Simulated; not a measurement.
## Electronic structure of CH2F2Ga (SMILES F[CH](F)[GaH+]) (charge +1) in real space

Input

```
crystal:
  periodic: [false, false, false]
  atoms:
    - {symbol: C, position_ang: [0.082041, -0.798234, -0.829833]}
    - {symbol: F, position_ang: [-1.062205, -1.031687, -0.163151]}
    - {symbol: F, position_ang: [1.040877, -1.651364, -0.428631]}
    - {symbol: Ga, position_ang: [0.706464, 1.048508, -0.190807]}
    - {symbol: H, position_ang: [-0.074209, -0.866759, -1.907612]}
    - {symbol: H, position_ang: [1.176931, 2.394667, 0.399194]}
basis:
  gaussian:
    orbitals: def2-TZVPD
total_charge: 1
hamiltonian:
  xc: {name: PBE0}
output: {forces: true, orbitals: {seedname: orbitals}}
```

Command:

```sh
dft run input.yaml --threads 2 --pin off --max-ram 4350MiB --events-out events.jsonl --progress --plain --runs-dir runs
```

Geometry: B3LYP-D3(BJ)/6-311G**.

Computed with isolated molecule in a Gaussian basis; Kohn-Sham density functional theory, functional PBE0.

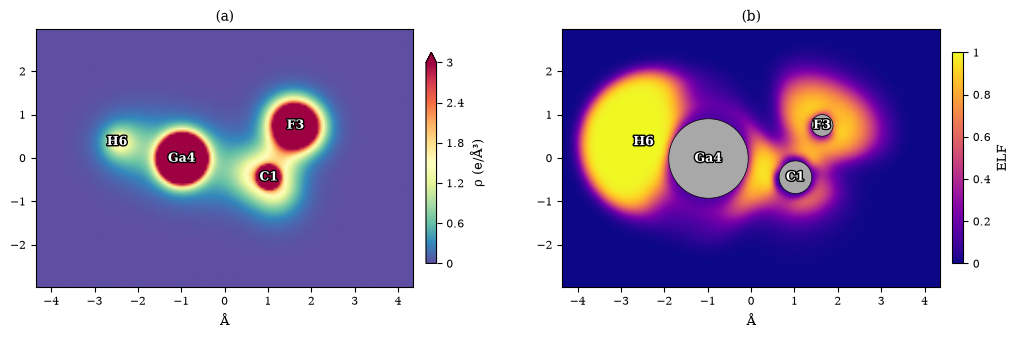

Figure 1. (a) electron density; (b) electron localisation function on the plane of atoms F3, C1 and Ga4. Grey discs cover the atomic cores in the ELF map.

**What does the map show?**

Atoms in the plane: C, F, Ga and H. C–F (1.34 Å): ρ at the midpoint is about 2.3 e/Å³, with its minimum of 1.9 e/Å³ about 0.5 Å from C; the ELF peaks at about 0.85 between the atoms; a polar covalent bond. C–Ga (2.05 Å): the density is about 0.75 e/Å³ at the midpoint; the ELF peaks at about 0.95 in the valence shell of C, 0.7 Å from its nucleus, and is about 0.75 at the midpoint. Ga–H (1.54 Å): ρ at the midpoint is about 1.1 e/Å³; the ELF climbs to about 1 towards the hydrogen. The ELF also peaks beside F3, away from the bonds: lone-pair regions.

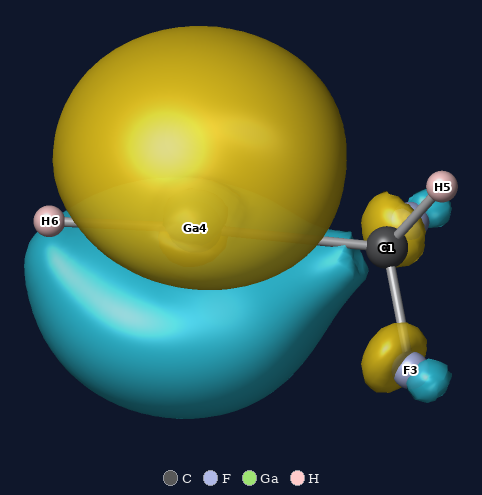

Figure 2. The LUMO at ±0.1 Å⁻³ᐟ² (yellow and cyan are the two phases), seen at an oblique angle.

**What is the character of this orbital?**

Its weight (Hirshfeld) is mainly on Ga4 (about 85 %) and C1 (about 5 %). Its energy is −8.10 eV.

The run behind this (6 atoms in its input) needed 4.5 s of wall time on 2 threads of Arm Neoverse V1. The host was shared with other jobs. The program was a development build.
